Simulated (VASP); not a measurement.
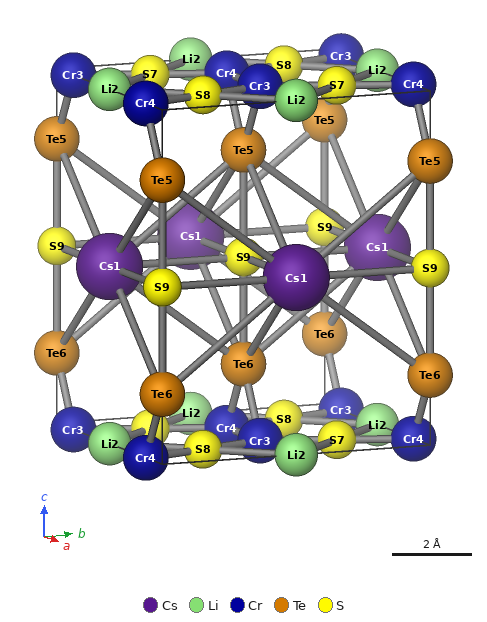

Figure 1. The structure as given in the input (ball-and-stick view of the cell 2 times as large as that of the calculation, set on its symmetry axes, seen slightly off an axis; atoms are numbered from 1 in the order of the input).

# Run report: CsLiCr2Te2S3, geometry relaxation (part 1 of 9)

CsLiCr2Te2S3 (9 atoms in the cell), computed with Kohn-Sham DFT of a periodic cell, PBE, VASP PAW PBE potentials, recommended, spin-polarised (VASP 6.6.1).

The structure was built on a prototype by a generator; it need not be a known phase. The run did not end well.

INCAR:
```
ALGO     = Fast           # electronic algorithm
EDIFF    = 1E-4           # SCF threshold, eV
EDIFFG   = -0.08          # ionic threshold
ENCUT    = 520            # plane-wave cutoff, eV
GGA      = PE             # functional
IBRION   = 2              # ionic algorithm
ISIF     = 3              # what is computed and relaxed
ISMEAR   = 0              # smearing method
ISPIN    = 2              # spin polarisation
LASPH    = True           # aspherical terms in the spheres
LCHARG   = False          # write CHGCAR
LMAXMIX  = 4              # l up to which the mixer works
LORBIT   = 11             # projections on sites
LREAL    = Auto         
LWAVE    = False          # write WAVECAR
MAGMOM   = 0 0 3 3 0 0 0 0 0 # initial moments
NELM     = 60             # most SCF steps
NSW      = 24             # ionic steps
PREC     = Normal         # precision mode
SIGMA    = 0.15           # smearing width, eV
```

KPOINTS:
```
k-points
0
Gamma
  3 3 2
```

POSCAR:
```
CsLiCr2Te2S3
1.0
    3.4170761600     -3.7006679700      0.0000000000
    3.4170761600      3.7006679700      0.0000000000
    0.0000000000      0.0000000000      9.1370357600
Cs Li Cr Te S
1 1 2 2 3
Direct
    0.5000000000      0.5000000000      0.5000000000
    0.5000000000      0.5000000000      0.0000000000
    0.1572073900      0.1572073900      0.0000000000
    0.8427926100      0.8427926100      0.0000000000
    0.0000000000      0.0000000000      0.8020046800
    0.0000000000      0.0000000000      0.1979953200
    0.0000000000      0.5000000000      0.0000000000
    0.5000000000      0.0000000000      0.0000000000
    0.0000000000      0.0000000000      0.5000000000
```

Run on 1 thread of Intel Xeon (Granite Rapids), 176 GiB of memory available, shared host.

Launch command:
```bash
cat potpaw_PBE.64/Cs_sv/POTCAR potpaw_PBE.64/Li_sv/POTCAR potpaw_PBE.64/Cr_pv/POTCAR potpaw_PBE.64/Te/POTCAR potpaw_PBE.64/S/POTCAR > POTCAR
mpirun -np 1 vasp_std > vasp.out
```

OSZICAR:
```
N       E                     dE             d eps       ncg     rms          rms(c)
DAV:   1     0.612460396117E+03    0.61246E+03   -0.31433E+04  1504   0.143E+03
DAV:   2     0.272242463376E+02   -0.58524E+03   -0.56083E+03  1498   0.355E+02
DAV:   3    -0.318151109181E+02   -0.59039E+02   -0.57254E+02  1808   0.112E+02
DAV:   4    -0.354411070595E+02   -0.36260E+01   -0.36043E+01  2088   0.221E+01
DAV:   5    -0.356275152139E+02   -0.18641E+00   -0.18619E+00  2078   0.402E+00    0.397E+01
RMM:   6    -0.339453705988E+02    0.16821E+01   -0.60113E+00  1369   0.118E+01    0.202E+01
RMM:   7    -0.342150356304E+02   -0.26967E+00   -0.43331E+00  1402   0.105E+01    0.128E+01
RMM:   8    -0.344336995001E+02   -0.21866E+00   -0.24162E+00  1456   0.772E+00    0.762E+00
RMM:   9    -0.342325366961E+02    0.20116E+00   -0.10649E+00  1424   0.653E+00    0.274E+00
RMM:  10    -0.342485478346E+02   -0.16011E-01   -0.20459E-01  1518   0.235E+00    0.102E+00
RMM:  11    -0.342664783757E+02   -0.17931E-01   -0.81799E-02  1591   0.113E+00    0.528E-01
RMM:  12    -0.342697606199E+02   -0.32822E-02   -0.25624E-02  1766   0.581E-01    0.444E-01
RMM:  13    -0.342713275240E+02   -0.15669E-02   -0.88458E-03  1699   0.295E-01    0.317E-01
RMM:  14    -0.342723077314E+02   -0.98021E-03   -0.33561E-03  1542   0.202E-01    0.122E-01
RMM:  15    -0.342725917271E+02   -0.28400E-03   -0.16612E-03  1401   0.130E-01    0.605E-02
RMM:  16    -0.342726635793E+02   -0.71852E-04   -0.45874E-04  1013   0.808E-02
   1 F= -.34272664E+02 E0= -.34240452E+02  d E =-.342727E+02  mag=     0.6625
       N       E                     dE             d eps       ncg     rms          rms(c)
DAV:   1    -0.165824198887E+03   -0.13155E+03   -0.64913E+03  1864   0.530E+02    0.669E+02
RMM:   2    -0.205047064968E+03   -0.39223E+02   -0.13187E+03  1884   0.225E+02    0.225E+02
RMM:   3    -0.840570465262E+02    0.12099E+03   -0.33598E+02  1705   0.909E+01    0.186E+02
RMM:   4    -0.299350382033E+02    0.54122E+02   -0.72853E+01  1614   0.492E+01    0.144E+02
RMM:   5    -0.287392020594E+02    0.11958E+01   -0.31879E+01  1834   0.217E+01    0.128E+02
RMM:   6    -0.286267407215E+02    0.11246E+00   -0.14083E+01  1940   0.108E+01    0.117E+02
RMM:   7    -0.288322287649E+02   -0.20549E+00   -0.10357E+01  1723   0.899E+00    0.842E+01
RMM:   8    -0.368729248135E+02   -0.80407E+01   -0.46191E+01  1987   0.306E+01    0.434E+01
RMM:   9    -0.301836014820E+02    0.66893E+01   -0.57026E+00  1707   0.103E+01    0.321E+01
RMM:  10    -0.273426381889E+02    0.28410E+01   -0.27222E+00  1785   0.513E+00    0.242E+01
RMM:  11    -0.268946847415E+02    0.44795E+00   -0.15886E+00  1772   0.453E+00    0.216E+01
RMM:  12    -0.244684942047E+02    0.24262E+01   -0.25190E+00  1818   0.590E+00    0.147E+01
RMM:  13    -0.260161726091E+02   -0.15477E+01   -0.24409E+00  1800   0.530E+00    0.111E+01
RMM:  14    -0.267215157154E+02   -0.70534E+00   -0.19864E+00  1852   0.444E+00    0.835E+00
RMM:  15    -0.271846697166E+02   -0.46315E+00   -0.16926E+00  1828   0.372E+00    0.553E+00
RMM:  16    -0.272683049353E+02   -0.83635E-01   -0.89851E-01  1818   0.272E+00    0.408E+00
RMM:  17    -0.273424225896E+02   -0.74118E-01   -0.38031E-01  1786   0.177E+00    0.305E+00
RMM:  18    -0.273837384951E+02   -0.41316E-01   -0.36296E-01  1799   0.188E+00    0.133E+00
RMM:  19    -0.274090205092E+02   -0.25282E-01   -0.18841E-01  1896   0.115E+00    0.118E+00
RMM:  20    -0.274226869920E+02   -0.13666E-01   -0.12903E-01  1865   0.964E-01    0.704E-01
RMM:  21    -0.274317729841E+02   -0.90860E-02   -0.94773E-02  1841   0.726E-01    0.429E-01
RMM:  22    -0.274375768527E+02   -0.58039E-02   -0.66961E-02  1839   0.583E-01    0.412E-01
RMM:  23    -0.274430584620E+02   -0.54816E-02   -0.47982E-02  1729   0.462E-01    0.314E-01
RMM:  24    -0.274467873160E+02   -0.37289E-02   -0.39936E-02  1598   0.393E-01    0.231E-01
RMM:  25    -0.274497527848E+02   -0.29655E-02   -0.31673E-02  1239   0.326E-01    0.240E-01
RMM:  26    -0.274523329284E+02   -0.25801E-02   -0.27308E-02  1192   0.304E-01    0.260E-01
RMM:  27    -0.274544568320E+02   -0.21239E-02   -0.23724E-02  1260   0.287E-01    0.287E-01
RMM:  28    -0.274562739781E+02   -0.18171E-02   -0.20420E-02  1057   0.272E-01    0.265E-01
RMM:  29    -0.274579150739E+02   -0.16411E-02   -0.18474E-02  1200   0.269E-01    0.222E-01
RMM:  30    -0.274594609484E+02   -0.15459E-02   -0.16671E-02  1422   0.278E-01    0.161E-01
RMM:  31    -0.274606562601E+02   -0.11953E-02   -0.15017E-02  1402   0.264E-01    0.152E-01
RMM:  32    -0.274618110514E+02   -0.11548E-02   -0.12732E-02  1208   0.248E-01    0.804E-02
RMM:  33    -0.274627671541E+02   -0.95610E-03   -0.11484E-02  1118   0.228E-01    0.497E-02
RMM:  34    -0.274635547227E+02   -0.78757E-03   -0.98765E-03   874   0.214E-01    0.392E-02
RMM:  35    -0.274642439042E+02   -0.68918E-03   -0.89858E-03   934   0.213E-01    0.310E-02
RMM:  36    -0.274647913004E+02   -0.54740E-03   -0.77767E-03   885   0.208E-01    0.201E-02
RMM:  37    -0.274652418100E+02   -0.45051E-03   -0.69891E-03   954   0.207E-01    0.872E-03
RMM:  38    -0.274655688798E+02   -0.32707E-03   -0.59126E-03   786   0.200E-01    0.636E-03
RMM:  39    -0.274657870681E+02   -0.21819E-03   -0.50544E-03   729   0.198E-01    0.799E-03
RMM:  40    -0.274658914130E+02   -0.10434E-03   -0.41858E-03   710   0.197E-01    0.108E-02
RMM:  41    -0.274658746982E+02    0.16715E-04   -0.33024E-03   737   0.196E-01    0.141E-02
RMM:  42    -0.274657406096E+02    0.13409E-03   -0.24937E-03   706   0.195E-01    0.161E-02
RMM:  43    -0.274654689557E+02    0.27165E-03   -0.15578E-03   742   0.196E-01    0.178E-02
RMM:  44    -0.274650702304E+02    0.39873E-03   -0.77069E-04   727   0.195E-01    0.200E-02
RMM:  45    -0.274645079611E+02    0.56227E-03    0.30960E-04   721   0.195E-01    0.216E-02
RMM:  46    -0.274637938008E+02    0.71416E-03    0.11869E-03   700   0.195E-01    0.245E-02
RMM:  47    -0.274628794706E+02    0.91433E-03    0.24566E-03   756   0.197E-01    0.269E-02
RMM:  48    -0.274618075663E+02    0.10719E-02    0.32071E-03   720   0.198E-01    0.291E-02
RMM:  49    -0.274604907992E+02    0.13168E-02    0.47738E-03   728   0.200E-01    0.309E-02
RMM:  50    -0.274590124677E+02    0.14783E-02    0.54015E-03   708   0.201E-01    0.334E-02
RMM:  51    -0.274572700754E+02    0.17424E-02    0.71064E-03   709   0.205E-01    0.353E-02
RMM:  52    -0.274554765409E+02    0.17935E-02    0.67863E-03   725   0.208E-01    0.392E-02
RMM:  53    -0.274536126610E+02    0.18639E-02    0.72604E-03   751   0.213E-01    0.483E-02
RMM:  54    -0.274523002861E+02    0.13124E-02    0.20136E-03   764   0.218E-01    0.662E-02
RMM:  55    -0.274516124918E+02    0.68779E-03   -0.55727E-03   836   0.228E-01    0.795E-02
RMM:  56    -0.274524595050E+02   -0.84701E-03   -0.15010E-02   856   0.233E-01    0.122E-01
RMM:  57    -0.274528353762E+02   -0.37587E-03   -0.20061E-02   831   0.240E-01    0.142E-01
RMM:  58    -0.274526884276E+02    0.14695E-03   -0.18525E-02   772   0.243E-01    0.154E-01
RMM:  59    -0.274504974486E+02    0.21910E-02   -0.50428E-04   789   0.249E-01    0.163E-01
RMM:  60    -0.274474393639E+02    0.30581E-02    0.51359E-03   768   0.250E-01
   2 F= -.27447439E+02 E0= -.27414753E+02  d E =0.682522E+01  mag=     6.3963
       N       E                     dE             d eps       ncg     rms          rms(c)
DAV:   1    -0.397653743502E+02   -0.12315E+02   -0.13389E+02  1870   0.496E+01    0.144E+01
RMM:   2    -0.409226322851E+02   -0.11573E+01   -0.15210E+01  1433   0.192E+01    0.155E+01
RMM:   3    -0.398042297492E+02    0.11184E+01   -0.50103E+00  1391   0.121E+01    0.822E+00
RMM:   4    -0.393721699630E+02    0.43206E+00   -0.91188E-01  1488   0.485E+00    0.350E+00
RMM:   5    -0.394760970360E+02   -0.10393E+00   -0.39838E-01  1533   0.218E+00    0.265E+00
RMM:   6    -0.395132772366E+02   -0.37180E-01   -0.14046E-01  1602   0.130E+00    0.178E+00
RMM:   7    -0.395126986708E+02    0.57857E-03   -0.48089E-02  1646   0.799E-01    0.103E+00
RMM:   8    -0.395128874839E+02   -0.18881E-03   -0.24965E-02  1721   0.545E-01    0.293E-01
RMM:   9    -0.395136632829E+02   -0.77580E-03   -0.97132E-03  1802   0.316E-01    0.160E-01
RMM:  10    -0.395139461190E+02   -0.28284E-03   -0.39046E-03  1655   0.195E-01    0.105E-01
RMM:  11    -0.395140118558E+02   -0.65737E-04   -0.96240E-04  1253   0.138E-01
   3 F= -.39514012E+02 E0= -.39493284E+02  d E =-.524135E+01  mag=     5.8130
       N       E                     dE             d eps       ncg     rms          rms(c)
DAV:   1    -0.410670688680E+02   -0.15531E+01   -0.32362E+01  1688   0.536E+01    0.122E+01
RMM:   2    -0.441290427045E+02   -0.30620E+01   -0.21397E+01  1416   0.237E+01    0.210E+01
RMM:   3    -0.398409403449E+02    0.42881E+01   -0.59796E+00  1369   0.144E+01    0.648E+00
RMM:   4    -0.397020158345E+02    0.13892E+00   -0.82295E-01  1456   0.450E+00    0.295E+00
RMM:   5    -0.397921660881E+02   -0.90150E-01   -0.44366E-01  1490   0.246E+00    0.130E+00
RMM:   6    -0.398110240964E+02   -0.18858E-01   -0.13484E-01  1584   0.121E+00    0.848E-01
RMM:   7    -0.398130928158E+02   -0.20687E-02   -0.24545E-02  1630   0.646E-01    0.628E-01
RMM:   8    -0.398141743000E+02   -0.10815E-02   -0.12332E-02  1642   0.451E-01    0.276E-01
RMM:   9    -0.398139916815E+02    0.18262E-03   -0.61657E-03  1673   0.310E-01    0.110E-01
RMM:  10    -0.398141616016E+02   -0.16992E-03   -0.29104E-03  1631   0.190E-01    0.821E-02
RMM:  11    -0.398142053280E+02   -0.43726E-04   -0.46125E-04  1139   0.120E-01
   4 F= -.39814205E+02 E0= -.39793646E+02  d E =-.554154E+01  mag=     5.4405
       N       E                     dE             d eps       ncg     rms          rms(c)
DAV:   1    -0.732000925707E+02   -0.33386E+02   -0.10747E+03  1676   0.302E+02    0.815E+01
RMM:   2    -0.734043410674E+02   -0.20425E+00   -0.54566E+02  1713   0.135E+02    0.495E+01
RMM:   3    -0.451457031626E+02    0.28259E+02   -0.12910E+02  1372   0.721E+01    0.250E+01
RMM:   4    -0.414173000771E+02    0.37284E+01   -0.31529E+01  1464   0.304E+01    0.182E+01
RMM:   5    -0.412984231197E+02    0.11888E+00   -0.72981E+00  1496   0.162E+01    0.170E+01
RMM:   6    -0.410393578402E+02    0.25907E+00   -0.26454E+00  1585   0.903E+00    0.113E+01
RMM:   7    -0.411850762267E+02   -0.14572E+00   -0.13477E+00  1568   0.516E+00    0.637E+00
RMM:   8    -0.409058209660E+02    0.27926E+00   -0.11486E+00  1579   0.583E+00    0.294E+00
RMM:   9    -0.409366251085E+02   -0.30804E-01   -0.35751E-01  1715   0.223E+00    0.196E+00
RMM:  10    -0.409420874071E+02   -0.54623E-02   -0.81693E-02  1967   0.114E+00    0.194E+00
RMM:  11    -0.409490640381E+02   -0.69766E-02   -0.34463E-02  1760   0.634E-01    0.245E+00
RMM:  12    -0.409397004487E+02    0.93636E-02   -0.24896E-02  1639   0.727E-01    0.124E+00
RMM:  13    -0.409412134506E+02   -0.15130E-02   -0.18862E-02  1649   0.541E-01    0.105E+00
RMM:  14    -0.409415411351E+02   -0.32768E-03   -0.21557E-03  1781   0.281E-01    0.882E-01
RMM:  15    -0.409418154539E+02   -0.27432E-03   -0.31572E-03  1558   0.178E-01    0.512E-01
RMM:  16    -0.409415892045E+02    0.22625E-03    0.14198E-03  1493   0.158E-01    0.102E-01
RMM:  17    -0.409417628678E+02   -0.17366E-03   -0.15030E-03  1092   0.103E-01    0.758E-02
RMM:  18    -0.409415619087E+02    0.20096E-03    0.20572E-03  1066   0.878E-02    0.387E-02
RMM:  19    -0.409417003469E+02   -0.13844E-03   -0.13670E-03   957   0.731E-02    0.239E-02
RMM:  20    -0.409415018154E+02    0.19853E-03    0.19561E-03   854   0.680E-02    0.996E-03
RMM:  21    -0.409416318972E+02   -0.13008E-03   -0.13481E-03   805   0.658E-02    0.502E-03
RMM:  22    -0.409414619811E+02    0.16992E-03    0.16728E-03   699   0.615E-02    0.711E-03
RMM:  23    -0.409415824237E+02   -0.12044E-03   -0.12285E-03   624   0.588E-02    0.630E-03
RMM:  24    -0.409414309867E+02    0.15144E-03    0.14889E-03   592   0.590E-02    0.596E-03
RMM:  25    -0.409415477264E+02   -0.11674E-03   -0.11975E-03   611   0.603E-02    0.618E-03
RMM:  26    -0.409414216992E+02    0.12603E-03    0.12320E-03   593   0.605E-02    0.702E-03
RMM:  27    -0.409415319578E+02   -0.11026E-03   -0.11254E-03   571   0.599E-02    0.882E-03
RMM:  28    -0.409414212419E+02    0.11072E-03    0.10863E-03   569   0.600E-02    0.893E-03
RMM:  29    -0.409415289705E+02   -0.10773E-03   -0.11043E-03   561   0.612E-02    0.998E-03
RMM:  30    -0.409414354903E+02    0.93480E-04    0.90304E-04   580   0.615E-02
   5 F= -.40941435E+02 E0= -.40911244E+02  d E =-.666877E+01  mag=     5.1171
       N       E                     dE             d eps       ncg     rms          rms(c)
DAV:   1    -0.498777585119E+02   -0.89362E+01   -0.25040E+02  1604   0.156E+02    0.330E+01
RMM:   2    -0.626123904984E+02   -0.12735E+02   -0.17908E+02  1528   0.705E+01    0.356E+01
RMM:   3    -0.428782512860E+02    0.19734E+02   -0.42953E+01  1372   0.415E+01    0.139E+01
RMM:   4    -0.412033954495E+02    0.16749E+01   -0.63346E+00  1457   0.144E+01    0.604E+00
RMM:   5    -0.414016294586E+02   -0.19823E+00   -0.18043E+00  1563   0.579E+00    0.513E+00
RMM:   6    -0.414030148643E+02   -0.13854E-02   -0.44419E-01  1664   0.305E+00    0.391E+00
RMM:   7    -0.413929846566E+02    0.10030E-01   -0.15594E-01  1655   0.177E+00    0.127E+00
RMM:   8    -0.413847145750E+02    0.82701E-02   -0.11063E-01  1604   0.161E+00    0.798E-01
RMM:   9    -0.413877641827E+02   -0.30496E-02   -0.47093E-02  1788   0.836E-01    0.399E-01
RMM:  10    -0.413890510391E+02   -0.12869E-02   -0.14620E-02  1976   0.444E-01    0.485E-01
RMM:  11    -0.413895671184E+02   -0.51608E-03   -0.47782E-03  1713   0.243E-01    0.578E-01
RMM:  12    -0.413896780009E+02   -0.11088E-03   -0.18604E-03  1478   0.177E-01    0.327E-01
RMM:  13    -0.413897270590E+02   -0.49058E-04   -0.10894E-03  1450   0.177E-01    0.151E-01
RMM:  14    -0.413897534387E+02   -0.26380E-04   -0.27753E-04  1108   0.104E-01
   6 F= -.41389753E+02 E0= -.41356498E+02  d E =-.711709E+01  mag=     2.2935
       N       E                     dE             d eps       ncg     rms          rms(c)
DAV:   1    -0.491974483130E+02   -0.78077E+01   -0.15519E+02  1546   0.121E+02    0.328E+01
RMM:   2    -0.101831419838E+03   -0.52634E+02   -0.11451E+02  1469   0.516E+01    0.432E+01
RMM:   3    -0.474944493369E+02    0.54337E+02   -0.29566E+01  1400   0.339E+01    0.195E+01
RMM:   4    -0.412049345911E+02    0.62895E+01   -0.13816E+01  1419   0.158E+01    0.608E+00
RMM:   5    -0.422077735741E+02   -0.10028E+01   -0.20548E+00  1456   0.875E+00    0.864E+00
RMM:   6    -0.416925346116E+02    0.51524E+00   -0.95308E-01  1546   0.354E+00    0.578E+00
RMM:   7    -0.414663997231E+02    0.22613E+00   -0.48084E-01  1564   0.236E+00    0.324E+00
RMM:   8    -0.414556933804E+02    0.10706E-01   -0.14623E-01  1653   0.151E+00    0.249E+00
RMM:   9    -0.414719160418E+02   -0.16223E-01   -0.53632E-02  1699   0.998E-01    0.223E+00
RMM:  10    -0.414659247730E+02    0.59913E-02   -0.45939E-02  1722   0.983E-01    0.127E+00
RMM:  11    -0.414721542833E+02   -0.62295E-02   -0.80016E-02  1778   0.124E+00    0.973E-01
RMM:  12    -0.414691392571E+02    0.30150E-02    0.79438E-03  1765   0.572E-01    0.757E-01
RMM:  13    -0.414663281481E+02    0.28111E-02    0.13015E-02  1623   0.542E-01    0.383E-01
RMM:  14    -0.414641998213E+02    0.21283E-02    0.20692E-02  1610   0.465E-01    0.199E-01
RMM:  15    -0.414613482031E+02    0.28516E-02    0.29020E-02  1585   0.370E-01    0.128E-01
RMM:  16    -0.414577145974E+02    0.36336E-02    0.35807E-02  1461   0.352E-01    0.969E-02
RMM:  17    -0.414532310072E+02    0.44836E-02    0.43194E-02  1273   0.329E-01    0.326E-02
RMM:  18    -0.414479947084E+02    0.52363E-02    0.50792E-02   941   0.321E-01    0.182E-02
RMM:  19    -0.414417097960E+02    0.62849E-02    0.60845E-02   933   0.330E-01    0.162E-02
RMM:  20    -0.414343299462E+02    0.73798E-02    0.71706E-02   827   0.345E-01    0.151E-02
RMM:  21    -0.414256497061E+02    0.86802E-02    0.84440E-02   730   0.366E-01    0.186E-02
RMM:  22    -0.414154407310E+02    0.10209E-01    0.99225E-02   813   0.399E-01    0.290E-02
RMM:  23    -0.414034729316E+02    0.11968E-01    0.11639E-01   715   0.425E-01    0.396E-02
RMM:  24    -0.413895806500E+02    0.13892E-01    0.13587E-01   694   0.452E-01    0.415E-02
RMM:  25    -0.413733608072E+02    0.16220E-01    0.15899E-01   647   0.483E-01    0.443E-02
RMM:  26    -0.413545124457E+02    0.18848E-01    0.18508E-01   648   0.519E-01    0.543E-02
RMM:  27    -0.413328429427E+02    0.21670E-01    0.21440E-01   774   0.567E-01    0.770E-02
RMM:  28    -0.413079308882E+02    0.24912E-01    0.24767E-01   720   0.605E-01    0.919E-02
RMM:  29    -0.412796208384E+02    0.28310E-01    0.28432E-01   804   0.660E-01    0.120E-01
RMM:  30    -0.412474087076E+02    0.32212E-01    0.32460E-01   735   0.702E-01    0.143E-01
RMM:  31    -0.412109985503E+02    0.36410E-01    0.36775E-01   785   0.752E-01    0.173E-01
RMM:  32    -0.411702463696E+02    0.40752E-01    0.41306E-01   790   0.806E-01    0.205E-01
RMM:  33    -0.411250606508E+02    0.45186E-01    0.45924E-01   770   0.866E-01    0.240E-01
RMM:  34    -0.410760302784E+02    0.49030E-01    0.50467E-01   807   0.923E-01    0.281E-01
RMM:  35    -0.410238178606E+02    0.52212E-01    0.54757E-01   783   0.978E-01    0.322E-01
RMM:  36    -0.409693443769E+02    0.54473E-01    0.58566E-01   733   0.103E+00    0.364E-01
RMM:  37    -0.409136213941E+02    0.55723E-01    0.61662E-01   755   0.109E+00    0.409E-01
RMM:  38    -0.408578718333E+02    0.55750E-01    0.63865E-01   778   0.115E+00    0.452E-01
```

Timing: the PBE cell relaxation behind this (9 atoms in its input) lasted 29 min of wall time on one MPI rank of Intel Xeon 6975P-C (Granite Rapids). The machine was shared with other jobs.
